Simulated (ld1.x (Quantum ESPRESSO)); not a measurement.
# A PAW potential for sulfur, from input to tests

Aim: build the potential from the settings below, then test how well it stands in for the atom: other configurations, scattering, ghost states and the plane-wave cutoff that it needs.

The numbers are computed with ld1.x (Quantum ESPRESSO) 7.5 (LDA (PW92), scalar-relativistic, spin-unpolarised reference atom).

## (1) The design

Typed settings, in words:

| Quantity | Value |
| --- | --- |
| element | sulfur (S, Z = 16) |
| type | PAW |
| frozen core | [Ne] |
| valence charge | 6 |
| reference configuration | 3s2 3p4 |
| partial waves | 3s (bound): rcut 1.15, rcutus 1.80 bohr; 3s channel at 2.3 Ry: rcut 1.15, rcutus 1.80 bohr; 3p (bound): rcut 1.70, rcutus 1.90 bohr; 3p channel at 0.85 Ry: rcut 1.70, rcutus 1.90 bohr; 3d channel at -0.15 Ry: rcut 1.45, rcutus 1.95 bohr; 3d channel at 2.6 Ry: rcut 1.45, rcutus 1.95 bohr |
| local potential | all-electron potential smoothed inside 1.35 bohr (lloc = -1) |
| core correction | Bessel-smoothed model core inside 0.70 bohr |
| augmentation charge | PSQ, radius 1.30 bohr |

The nodes and maxima of the atom's own shells, from an earlier all-electron run, set the scale for the radii.

All-electron outer shells of the reference configuration (LDA (PW92), scalar-relativistic, ld1.x):

```tsv
shell	level (eV)	outermost node (bohr)	outermost maximum (bohr)
2s	-210.79	0.13	0.39
2p	-156.51	–	0.33
3s	-17.28	0.60	1.40
3p	-7.11	0.58	1.59
```

## (2) Generating the potential

S.in reads:

```
 &input
   title='S', zed=16., rel=1, dft='PW', iswitch=3,
   config='[Ne] 3s2 3p4 3d-2',
   nld=3, rlderiv=2.15, eminld=-3.0, emaxld=5.0, deld=0.02
 /
 &inputp
   pseudotype=3, lpaw=.true., tm=.true., lloc=-1, rcloc=1.35,
   nlcc=.true., new_core_ps=.true., rcore=0.70,
   which_augfun='PSQ', rmatch_augfun=1.30,
   file_pseudopw='S.UPF', file_wfcaegen='ae.wfc', file_wfcncgen='nc.wfc', file_beta='beta', file_chi='chi', file_wfcusgen='us.wfc'
 /
6
3S  1  0   2.00   0.00  1.15  1.80  0.0
3S  1  0   0.00   2.30  1.15  1.80  0.0
3P  2  1   4.00   0.00  1.70  1.90  0.0
3P  2  1   0.00   0.85  1.70  1.90  0.0
3D  3  2  -2.00  -0.15  1.45  1.95  0.0
3D  3  2  -2.00   2.60  1.45  1.95  0.0
 &test
   configts(1)='3s2 3p4'
 /
```

The run is started by

```bash
$ ld1.x < S.in > S.out
```

What the program wrote to S.out (without the banner and most projector matrices):

```text
     Program LD1 v.7.5
     --------------------------- All-electron run ----------------------------

     S
     scalar relativistic calculation

     atomic number is 16.00
     dft =PW   lsd =0 sic =0 latt =0  beta=0.20 tr2=1.0E-14
     Exchange-correlation= PW
                           (   1   4   0   0   0   0   0)
     mesh =1151 r(mesh) =  99.72449 a.u. xmin = -7.00 dx = 0.01250
     1 Ry =  13.60569312 eV, c = 137.03599908

     n l     nl                  e(Ry)          e(Ha)          e(eV)
     1 0     1S 1( 2.00)      -176.1903       -88.0951     -2397.1907
     2 0     2S 1( 2.00)       -15.4928        -7.7464      -210.7909
     2 1     2P 1( 6.00)       -11.5034        -5.7517      -156.5114
     3 0     3S 1( 2.00)        -1.2701        -0.6351       -17.2810
     3 1     3P 1( 4.00)        -0.5223        -0.2612        -7.1069

     final scf error:  4.7E-15 reached in  27 iterations

     Etot =    -795.663844 Ry,    -397.831922 Ha,  -10825.558097 eV

     Ekin =     798.024839 Ry,     399.012420 Ha,   10857.681070 eV
     Encl =   -1899.497764 Ry,    -949.748882 Ha,  -25843.983671 eV
     Eh   =     354.231562 Ry,     177.115781 Ha,    4819.565933 eV
     Exc  =     -48.422482 Ry,     -24.211241 Ha,    -658.821429 eV

     normalization and overlap integrals

     s(1S/1S) =  1.000000  <r> =   0.0972  <r2> =    0.0127  r(max) =   0.0633
     s(2S/2S) =  1.000000  <r> =   0.4810  <r2> =    0.2755  r(max) =   0.3877
     s(2P/2P) =  1.000000  <r> =   0.4435  <r2> =    0.2461  r(max) =   0.3254
     s(3S/3S) =  1.000000  <r> =   1.6937  <r2> =    3.3465  r(max) =   1.4048
     s(3P/3P) =  1.000000  <r> =   2.0722  <r2> =    5.1839  r(max) =   1.5919

     ------------------------ End of All-electron run ------------------------

     --------------------- Generating PAW atomic setup --------------------

      Generating local potential from pseudized AE potential:
      Matching radius rcloc =   1.3500

      Local pseudo, rcloc= 1.353 Estimated cut-off energy=    13.29 Ry

      Computing core charge for nlcc:

       r > 0.71 : true rho core
      Core charge pseudized with two Bessel functions
      Integrated core pseudo-charge :   7.01
      Wfc-us  3S rcutus= 1.781  Estimated cut-off energy=    15.05 Ry
      Wfc-us  3S rcutus= 1.781  Estimated cut-off energy=    27.80 Ry
      Wfc-us  3P rcutus= 1.920  Estimated cut-off energy=    20.86 Ry
      Wfc-us  3P rcutus= 1.920  Estimated cut-off energy=    25.63 Ry
      Wfc-us  3D rcutus= 1.969  Estimated cut-off energy=    27.20 Ry
      Wfc-us  3D rcutus= 1.969  Estimated cut-off energy=    38.40 Ry

     Required augmentation: PSQ   radius:    1.300000

     Q pseudized with Bessel functions
     Expected ecutrho=     244.9237 due to l1=  2   l2=  2

     Estimated PAW energy =  -63.472373 Ryd

     The PAW screened D coefficients
     3.15122     2.81147     0.00000     0.00000     0.00000     0.00000
     2.81147     2.63410     0.00000     0.00000     0.00000     0.00000
     0.00000     0.00000     0.56920     0.48461     0.00000     0.00000
     0.00000     0.00000     0.48461     0.42305     0.00000     0.00000
     0.00000     0.00000     0.00000     0.00000    -0.04142    -0.04676
     0.00000     0.00000     0.00000     0.00000    -0.04676     0.04585

     The PAW descreened D coefficients (US)
     0.89379     0.68296     0.00000     0.00000     0.00000     0.00000
     0.68296     0.59785     0.00000     0.00000     0.00000     0.00000
     0.00000     0.00000     0.34286     0.28925     0.00000     0.00000
     0.00000     0.00000     0.28925     0.25304     0.00000     0.00000
     0.00000     0.00000     0.00000     0.00000     0.05425     0.20602
     0.00000     0.00000     0.00000     0.00000     0.20602     0.60879

     ------------------- End of pseudopotential generation -------------------

     [... the all-electron block is printed once more ...]


     Computing logarithmic derivative in   2.16232
     Computing logarithmic derivative in   2.16232
     Computing the partial wave expansion
     R is outside the sphere for l=    0 j= 0.00
     R is outside the sphere for l=    0 j= 0.00
     R is outside the sphere for l=    1 j= 0.00
     R is outside the sphere for l=    1 j= 0.00
     R is outside the sphere for l=    2 j= 0.00
     R is outside the sphere for l=    2 j= 0.00

     ---------------------- Testing the pseudopotential ----------------------

     S
     scalar relativistic calculation

     atomic number is 16.00   valence charge is  6.00
     dft = SLA  PW   NOGX NOGC   lsd =0 sic =0 latt =0  beta=0.20 tr2=1.0E-14
     mesh =1151 r(mesh) =  99.72449 xmin = -7.00 dx = 0.01250

     n l     nl             e AE (Ry)        e PS (Ry)    De AE-PS (Ry)
     1 0     3S   1( 2.00)       -1.27013       -1.27013        0.00000
     2 1     3P   1( 4.00)       -0.52235       -0.52235        0.00000

     eps = 4.4E-15  iter =  3

     Etot =    -795.663844 Ry,    -397.831922 Ha,  -10825.558097 eV
     Etotps =   -63.472388 Ry,     -31.736194 Ha,    -863.585835 eV

     Ekin =      26.740293 Ry,      13.370146 Ha,     363.820218 eV
     Encl =     -58.637790 Ry,     -29.318895 Ha,    -797.807775 eV
     Ehrt =      16.847588 Ry,       8.423794 Ha,     229.223116 eV
     Ecxc =     -48.422479 Ry,     -24.211240 Ha,    -658.821394 eV
     (Ecc =     -18.508639 Ry,      -9.254320 Ha,    -251.822868 eV)

     ---------------------- End of pseudopotential test ----------------------
```

It took 2.2 s on 1 thread of Intel Xeon 6975P-C, shared host. (Generation and the later configuration tests together.)

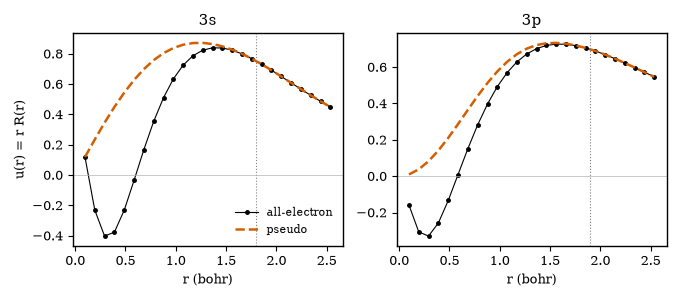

Bound waves of the atom and their pseudo partners (3s, 3p), with the matching radii dotted. The curves join 26 sampled radii.

## (3) Transferability test

S.test.in reads:

```
 &input
   title='S', zed=16., rel=1, dft='PW', iswitch=2,
   config='[Ne] 3s2 3p4 3d-2'
 /
 &test
   file_pseudo='S.UPF', nconf=10,
   configts(1)='3s2 3p4',
   configts(2)='3s2 3p3',
   configts(3)='3s2 3p2',
   configts(4)='3s2 3p1',
   configts(5)='3s2 3p0',
   configts(6)='3s0 3p6',
   configts(7)='3s1 3p4',
   configts(8)='3s2 3p4.3',
   configts(9)='3s2 3p4', lsdts(9)=1,
   configts(10)='3s2 3p3', lsdts(10)=1
 /
```

The run is started by

```bash
$ ld1.x < S.test.in > S.test.out
```

S.test.out, the pseudopotential blocks:

```text
     ---------------------- Testing the pseudopotential ----------------------

     S
     scalar relativistic calculation

     atomic number is 16.00   valence charge is  6.00
     dft =SLA  PW   NOGX NOGC   lsd =0 sic =0 latt =0  beta=0.20 tr2=1.0E-14
     mesh =1151 r(mesh) =  99.72449 xmin = -7.00 dx = 0.01250

     n l     nl             e AE (Ry)        e PS (Ry)    De AE-PS (Ry)
     1 0     3S   1( 2.00)       -1.27013       -1.27013        0.00000
     2 1     3P   1( 4.00)       -0.52235       -0.52235        0.00000

     eps = 4.4E-15  iter =  3

     Etot =    -795.663844 Ry,    -397.831922 Ha,  -10825.558097 eV
     Etotps =   -63.472388 Ry,     -31.736194 Ha,    -863.585835 eV

     Ekin =      26.740293 Ry,      13.370146 Ha,     363.820218 eV
     Encl =     -58.637790 Ry,     -29.318895 Ha,    -797.807775 eV
     Ehrt =      16.847588 Ry,       8.423794 Ha,     229.223116 eV
     Ecxc =     -48.422479 Ry,     -24.211240 Ha,    -658.821394 eV
     (Ecc =     -18.508639 Ry,      -9.254320 Ha,    -251.822868 eV)

     ---------------------- End of pseudopotential test ----------------------

     ---------------------- Testing the pseudopotential ----------------------

     S
     [...]
     n l     nl             e AE (Ry)        e PS (Ry)    De AE-PS (Ry)
     1 0     3S   1( 2.00)       -2.03080       -2.03098        0.00018
     2 1     3P   1( 3.00)       -1.24062       -1.24077        0.00015

     eps = 2.7E-15  iter =  7

     Etot =    -794.792296 Ry,    -397.396148 Ha,  -10813.700069 eV
     Etotps =   -62.600722 Ry,     -31.300361 Ha,    -851.726219 eV
     dEtot_ae =       0.871549 Ry
     dEtot_ps =       0.871666 Ry,   Delta E=      -0.000117 Ry

     [...]
     ---------------------- End of pseudopotential test ----------------------

     ---------------------- Testing the pseudopotential ----------------------

     S
     [...]
     n l     nl             e AE (Ry)        e PS (Ry)    De AE-PS (Ry)
     1 0     3S   1( 2.00)       -2.89564       -2.89658        0.00094
     2 1     3P   1( 2.00)       -2.06333       -2.06421        0.00088

     eps = 1.2E-15  iter = 16

     Etot =    -793.148161 Ry,    -396.574080 Ha,  -10791.330476 eV
     Etotps =   -60.956033 Ry,     -30.478016 Ha,    -829.349074 eV
     dEtot_ae =       2.515684 Ry
     dEtot_ps =       2.516356 Ry,   Delta E=      -0.000672 Ry

     [...]
     ---------------------- End of pseudopotential test ----------------------

     ---------------------- Testing the pseudopotential ----------------------

     S
     [...]
     n l     nl             e AE (Ry)        e PS (Ry)    De AE-PS (Ry)
     1 0     3S   1( 2.00)       -3.84269       -3.84574        0.00305
     2 1     3P   1( 1.00)       -2.97041       -2.97345        0.00304

     eps = 3.3E-16  iter =  7

     Etot =    -790.637824 Ry,    -395.318912 Ha,  -10757.175605 eV
     Etotps =   -58.443745 Ry,     -29.221873 Ha,    -795.167661 eV
     dEtot_ae =       5.026020 Ry
     dEtot_ps =       5.028643 Ry,   Delta E=      -0.002623 Ry

     [...]
     ---------------------- End of pseudopotential test ----------------------

     ---------------------- Testing the pseudopotential ----------------------

     S
     [...]
     n l     nl             e AE (Ry)        e PS (Ry)    De AE-PS (Ry)
     1 0     3S   1( 2.00)       -4.85516       -4.86322        0.00805  !
     2 1     3P   1( 0.00)       -3.94588       -3.95417        0.00829  !

     eps = 4.7E-17  iter =  7

     Etot =    -787.184838 Ry,    -393.592419 Ha,  -10710.195335 eV
     Etotps =   -54.985255 Ry,     -27.492628 Ha,    -748.112507 eV
     dEtot_ae =       8.479007 Ry
     dEtot_ps =       8.487133 Ry,   Delta E=      -0.008126 Ry

     [...]
     ---------------------- End of pseudopotential test ----------------------

     ---------------------- Testing the pseudopotential ----------------------

     S
     [...]
     n l     nl             e AE (Ry)        e PS (Ry)    De AE-PS (Ry)
     1 0     3S   1( 0.00)       -1.36572       -1.36578        0.00006
     2 1     3P   1( 6.00)       -0.59923       -0.59926        0.00003

     eps = 8.4E-15  iter = 11

     Etot =    -794.149018 Ry,    -397.074509 Ha,  -10804.947838 eV
     Etotps =   -61.957504 Ry,     -30.978752 Ha,    -842.974790 eV
     dEtot_ae =       1.514826 Ry
     dEtot_ps =       1.514884 Ry,   Delta E=      -0.000058 Ry

     [...]
     ---------------------- End of pseudopotential test ----------------------

     ---------------------- Testing the pseudopotential ----------------------

     S
     [...]
     n l     nl             e AE (Ry)        e PS (Ry)    De AE-PS (Ry)
     1 0     3S   1( 1.00)       -2.07933       -2.07954        0.00021
     2 1     3P   1( 4.00)       -1.28209       -1.28227        0.00018

     eps = 4.2E-16  iter =  7

     Etot =    -793.998555 Ry,    -396.999277 Ha,  -10802.900679 eV
     Etotps =   -61.806938 Ry,     -30.903469 Ha,    -840.926232 eV
     dEtot_ae =       1.665289 Ry
     dEtot_ps =       1.665450 Ry,   Delta E=      -0.000161 Ry

     [...]
     ---------------------- End of pseudopotential test ----------------------

     ---------------------- Testing the pseudopotential ----------------------

     S
     [...]
     n l     nl             e AE (Ry)        e PS (Ry)    De AE-PS (Ry)
     1 0     3S   1( 2.00)       -1.06792       -1.06791       -0.00000
     2 1     3P   1( 4.30)       -0.33230       -0.33229       -0.00000

     eps = 7.7E-15  iter =  8

     Etot =    -795.791688 Ry,    -397.895844 Ha,  -10827.297493 eV
     Etotps =   -63.600242 Ry,     -31.800121 Ha,    -865.325381 eV
     dEtot_ae =      -0.127843 Ry
     dEtot_ps =      -0.127854 Ry,   Delta E=       0.000011 Ry

     [...]
     ---------------------- End of pseudopotential test ----------------------

     ---------------------- Testing the pseudopotential ----------------------

     S
     [...]
     n l     nl             e AE (Ry)        e PS (Ry)    De AE-PS (Ry)
     1 0     3S   1( 1.00)       -1.32022       -1.32024        0.00003
     2 1     3P   1( 3.00)       -0.56712       -0.56712        0.00000
     1 0     3S   2( 1.00)       -1.19486       -1.19490        0.00004
     2 1     3P   2( 1.00)       -0.45619       -0.45621        0.00002

     eps = 9.8E-15  iter =  8

     Etot =    -795.719002 Ry,    -397.859501 Ha,  -10826.308548 eV
     Etotps =   -63.527542 Ry,     -31.763771 Ha,    -864.336246 eV
     dEtot_ae =      -0.055157 Ry
     dEtot_ps =      -0.055154 Ry,   Delta E=      -0.000003 Ry

     [...]
     ---------------------- End of pseudopotential test ----------------------

     ---------------------- Testing the pseudopotential ----------------------

     S
     [...]
     n l     nl             e AE (Ry)        e PS (Ry)    De AE-PS (Ry)
     1 0     3S   1( 1.00)       -2.10943       -2.10971        0.00029
     2 1     3P   1( 3.00)       -1.31349       -1.31369        0.00020
     1 0     3S   2( 1.00)       -1.88477       -1.88522        0.00045
     2 1     3P   2( 0.00)       -1.10654       -1.10687        0.00033

     eps = 6.4E-16  iter =  9

     Etot =    -794.944639 Ry,    -397.472320 Ha,  -10815.772809 eV
     Etotps =   -62.752998 Ry,     -31.376499 Ha,    -853.798028 eV
     dEtot_ae =       0.719205 Ry
     dEtot_ps =       0.719391 Ry,   Delta E=      -0.000185 Ry

     [...]
     ---------------------- End of pseudopotential test ----------------------
```

Excitation and ionisation energies from 3s2 3p4, with the error of the potential. Spin-polarised rows fill open shells by Hund's rule and count from the unpolarised reference.

| valence configuration | charge | ΔE all-electron (eV) | error AE − PS (meV) |
| --- | --- | --- | --- |
| 3s2 3p3 | +1 | 11.858 | -1.6 |
| 3s2 3p2 | +2 | 34.228 | -9.1 |
| 3s2 3p1 | +3 | 68.382 | -36 |
| 3s2 3p0 | +4 | 115.363 | -111 |
| 3s0 3p6 | 0 | 20.610 | -0.8 |
| 3s1 3p4 | +1 | 22.657 | -2.2 |
| 3s2 3p4.3 | -0.3 | -1.739 | +0.1 |
| 3s2 3p4 (spin-polarised) | 0 | -0.750 | 0.0 |
| 3s2 3p3 (spin-polarised) | +1 | 9.785 | -2.5 |

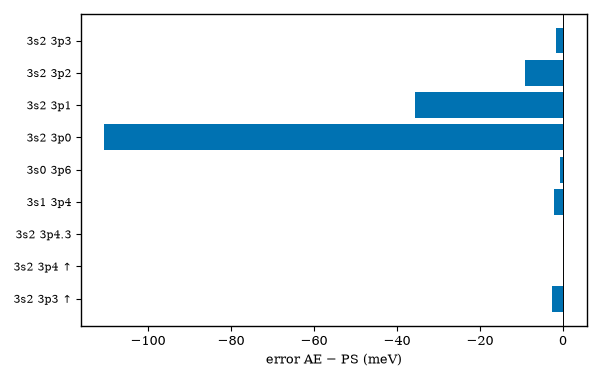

Error of the potential in each test configuration; ↑ marks spin-polarised tests.

## (4) Logarithmic derivatives

Taken from the files of the generation run. The phase is arctan(r·u′/u) with u = r·R, unwrapped, with energies in Ry. A pole is an energy at which the radial function vanishes at the test radius. The pseudo phase is shifted by a multiple of π to meet the all-electron one at the reference energy. Levels narrower than the energy grid can be missing from the poles. The last column is the largest difference on the grid between −1 and +1 Ry.

| channel | radius (bohr) | reference (Ry) | poles AE | poles PS | window around the reference with phases within 0.05 rad (Ry) | largest difference near zero (rad) |
| --- | --- | --- | --- | --- | --- | --- |
| s | 2.16 | -1.27 | -0.08 | -0.08 | the whole range | 0.000 |
| p | 2.16 | -0.52 | 1.04 | 1.04 | below 4.6 | 0.000 |
| d | 2.16 | -0.15 | 2.42 | 2.42 | the whole range | 0.001 |

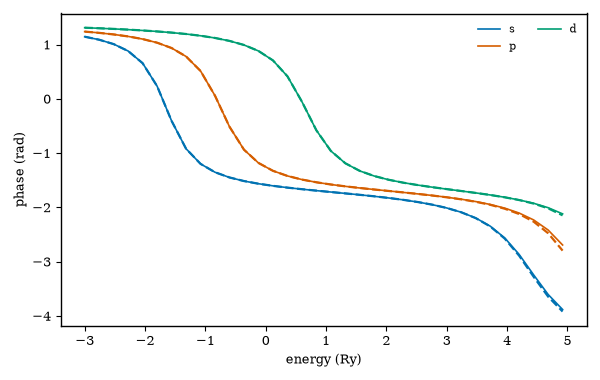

All-electron (solid) and pseudo (dashed) phases against energy.

## (5) Cutoff and ghost test in a Bessel basis

This step uses the generator's waves and projectors in a separate script. Basis: spherical Bessel functions vanishing at 20 bohr, q² up to the cutoff; potential fixed at the reference.

All-electron valence levels (Ry): 3s -1.2701, 3p -0.5223. The lowest levels of each channel (Ry) by cutoff; the last column sums, over occupied levels, occupation times the distance from the level at 400 Ry. A positive value at high cutoff is not a bound level.

| cutoff (Ry) | s #1 | p #1 | d #1 | f #1 | Σ f·Δε (mRy) |
| --- | --- | --- | --- | --- | --- |
| 8 | -1.2685 | -0.4757 | 0.0720 | 0.1178 | 190.0 |
| 10 | -1.2695 | -0.4996 | 0.0720 | 0.1178 | 92.7 |
| 12 | -1.2698 | -0.5124 | 0.0720 | 0.1178 | 40.8 |
| 15 | -1.2699 | -0.5201 | 0.0719 | 0.1178 | 9.6 |
| 18 | -1.2701 | -0.5217 | 0.0715 | 0.1178 | 3.0 |
| 21 | -1.2701 | -0.5222 | 0.0714 | 0.1178 | 0.9 |
| 25 | -1.2701 | -0.5223 | 0.0714 | 0.1178 | 0.4 |
| 30 | -1.2701 | -0.5223 | 0.0714 | 0.1178 | 0.3 |
| 400 | -1.2702 | -0.5224 | 0.0714 | 0.1178 | 0.0 |

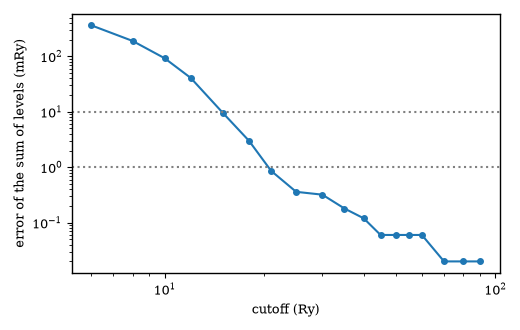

Occupation-weighted error of the valence levels against the cutoff; the dotted lines mark 10 and 1 mRy.

The sum stays within 10 mRy from 15 Ry and within 1 mRy from 21 Ry. The sum leaves out empty levels, which can need more. Ghost test: no level below the all-electron spectrum of its channel (s, p, d, f tested).

## (6) Results

```
                                                quantity                  value
               cutoffs for 10 and 1 mRy, occupied levels        15 Ry and 21 Ry
                                            bound ghosts             none found
         largest test error (AE − PS), unpolarised tests  -111 meV, for 3s2 3p0
largest phase difference near zero energy, channels read              0.001 rad
         lowest eigenvalue of the overlap (Bessel basis)              0.430 (s)
               density cutoff estimated by the generator                 245 Ry
```

In words: The worst unpolarised test, 3s2 3p0, is off by 111 meV on 115.4 eV; by total energies transferability rates as fair for so large an energy. That test lies far up in energy; among those under 40 eV, nearer to bonding, the largest error is 9.1 meV. It counts as soft on the atom at that tolerance, with 15 Ry needed at the looser tolerance. The slowest occupied level is 3p: taken alone it needs 18 Ry to come within 1 mRy, against 10 Ry for 3s. No bound ghost shows below the valence levels. Near zero energy the phases of the channels with partial waves agree within 0.001 rad.
